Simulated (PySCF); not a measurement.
## CH$_{5}$FSi: single-point calculation

- system: CH$_{5}$FSi, multiplicity 3, SMILES C[SiH2]F
- method: HF/3-21G, UHF (PySCF 2.14.0)

The geometry is that of the parent species in another charge or spin state. The geometry comes from this level: PBE0-D4/def2-TZVP.

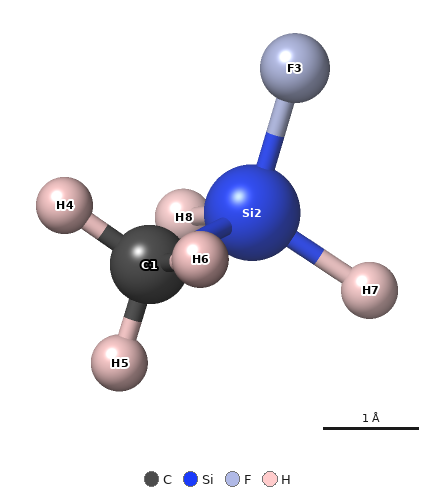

Figure 1. The structure (ball-and-stick view, seen at a tilt; atoms are numbered from 1 in the order of the input). Bond lengths as drawn: C–H 1.09 Å, C–Si 1.85 Å, F–Si 1.60 Å and H–Si 1.48 Å.

## The input (input.py)
```python
from pyscf import gto

system = gto.Mole()
system.atom = '''
C     -0.521400     0.700300    -0.437000
Si     0.448400    -0.642000     0.395200
F      1.946500    -0.649600    -0.178800
H     -0.562400     0.542500    -1.517100
H     -1.546700     0.713200    -0.056500
H     -0.077200     1.680300    -0.248400
H      0.538700    -0.420800     1.860700
H     -0.133700    -1.981200     0.126000
'''
system.verbose = 3
system.spin = 2
system.basis = '3-21g'
system.max_memory = 1860
system.build()

mf = system.UHF()
mf.conv_tol = 1e-10
mf.kernel()
if not mf.converged:
    mf = mf.newton().run(mf.mo_coeff, mf.mo_occ)

energy = mf.e_tot
print('E = %.10f Eh' % energy)
```

Run on 1 thread of Arm Neoverse V1, 24 GiB of memory available, shared host.

Launched with:
```bash
OMP_NUM_THREADS=1 python input.py
```

## What the program printed
```
WARN: HOMO 0.0954210849702699 >= LUMO -0.350593344409748

WARN: HOMO -0.0754578854985528 >= LUMO -0.218979260351399

WARN: HOMO -0.0798484549477236 >= LUMO -0.173568485987692

WARN: HOMO -0.0779952345699799 >= LUMO -0.146594706527094

WARN: HOMO -0.0798172184461823 >= LUMO -0.148019940427169

WARN: HOMO -0.0810052871915969 >= LUMO -0.144591034933647

WARN: HOMO -0.0814252325564229 >= LUMO -0.142248374538685

WARN: HOMO -0.0817267917056932 >= LUMO -0.141630735700712

WARN: HOMO -0.0816578131071335 >= LUMO -0.140830195717496

WARN: HOMO -0.0824171514159233 >= LUMO -0.140132601924601

WARN: HOMO -0.0814282369499701 >= LUMO -0.139912907589044

WARN: HOMO -0.0819904883414351 >= LUMO -0.139877235837487

WARN: HOMO -0.0817741586526504 >= LUMO -0.139883790036629

WARN: HOMO -0.0818485245434495 >= LUMO -0.139874606908301

WARN: HOMO -0.0818309822361702 >= LUMO -0.139880948483551

WARN: HOMO -0.0818330047197238 >= LUMO -0.139882407518769

WARN: HOMO -0.0818305697092092 >= LUMO -0.139883291437822

WARN: HOMO -0.0818318741452151 >= LUMO -0.139884536861356

WARN: HOMO -0.0818317478305159 >= LUMO -0.139884231590969

converged SCF energy = -426.567382525171  <S^2> = 2.0079297  2S+1 = 3.0052818
E = -426.5673825252 Eh
```

## Results in brief

```json
{"quantity": "outcome", "value": "converged"}
{"quantity": "total energy", "value": "−426.567383 hartree"}
{"quantity": "basis functions", "value": "41"}
{"quantity": "⟨S²⟩", "value": "2.008"}
{"quantity": "dipole moment", "value": "5.08 D"}
{"quantity": "wall time", "value": "1.1 s"}
{"quantity": "peak memory", "value": "0.12 GiB"}
```
